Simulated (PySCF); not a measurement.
# C₇H₈N (SMILES N#C[C@H]1[CH]CC=CC1) (doublet): what the fields show

```xyz
16

N    -0.4244   -1.7455    2.2931
C    -0.2515   -1.5498    1.1785
C    -0.1037   -1.2453   -0.2342
C    -1.2223   -0.3223   -0.5514
C    -1.1599    1.0830   -0.1028
C     0.2235    1.5405    0.2413
C     1.3065    0.8005    0.0702
C     1.2681   -0.5908   -0.4824
H    -0.1899   -2.1845   -0.7928
H    -2.1579   -0.7207   -0.9044
H    -1.8071    1.2330    0.7784
H    -1.5779    1.7398   -0.8782
H     0.2984    2.5410    0.6422
H     2.2837    1.1878    0.3204
H     1.4523   -0.5593   -1.5613
H     2.0544   -1.1984   -0.0281
```

Geometry: GFN2-xTB.

Computed with UKS B3LYP, pcH-1 on C H N, non-relativistic, mean-field spin-orbit, GIAO in PySCF 2.14.0, density-fitted response routines.

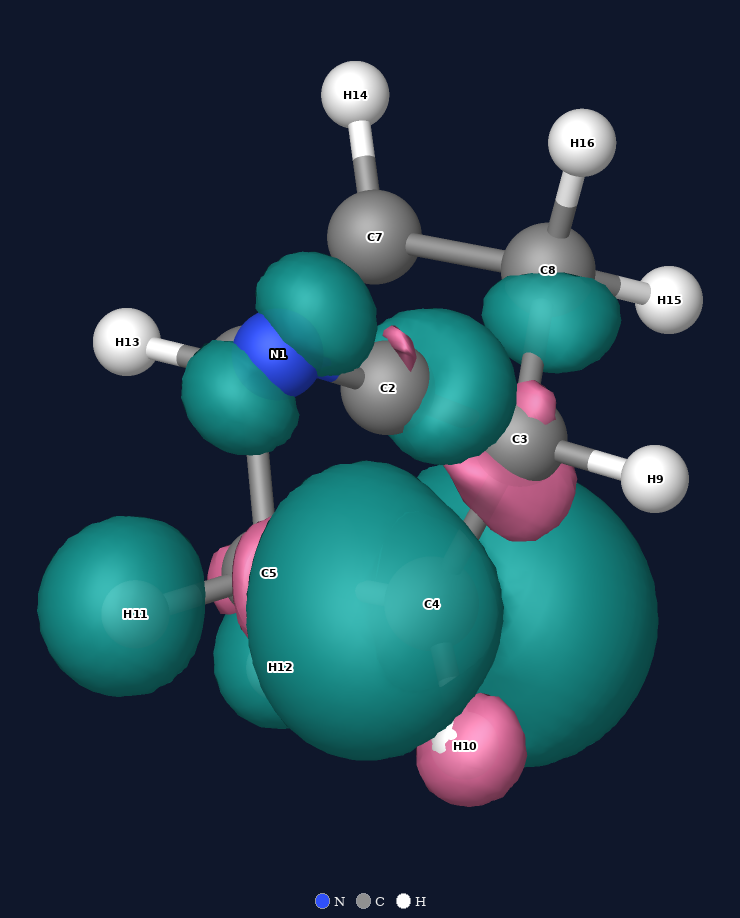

Figure 1. Isosurfaces of the spin density (α minus β) at +0.015 (teal) and −0.015 e/Å³ (pink), seen at an oblique angle.

Where is the unpaired spin?

The unpaired spin (1 electron) lies mostly on C4 (about 0.7), in electrons by Hirshfeld's partition.

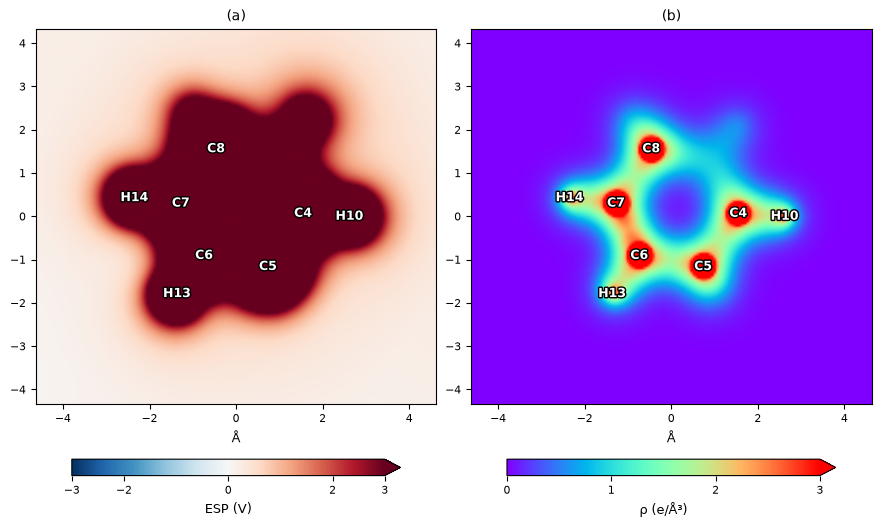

Figure 2. (a) electrostatic potential; (b) electron density on the plane of atoms C5, C6 and C7.

Read the bonding off the picture.

The section cuts through C and H sites.
C–C (1.32 Å): ρ at the midpoint is about 2.4 e/Å³.
C–H (1.08 Å): ρ is about 2 e/Å³ halfway.
C–C (1.48 Å): ρ is about 1.8 e/Å³ halfway.
C–C (1.50 Å): ρ at the midpoint is about 1.7 e/Å³.
The potential has no marked negative region in this plane.

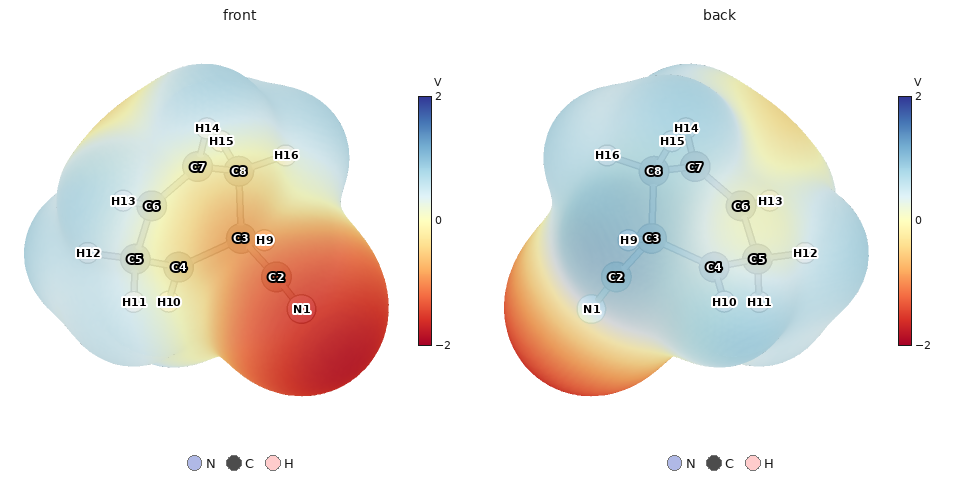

Figure 3. The electrostatic potential painted on the density surface at 0.001 e/bohr³, seen from the front and from behind; red is negative and blue positive.

Describe the electrostatic potential map.

The most negative region (about −1.8 V) lies over N1, the most positive (about +1.0 V) over H9. N1 is a likely acceptor of a hydrogen bond.

Time and hardware: the PySCF run behind this (16 atoms in its input) took 2.7 min of wall time on one thread of Intel Xeon at 2.5 GHz, with a peak memory of 1 GiB. The host was shared, so the time is rough.
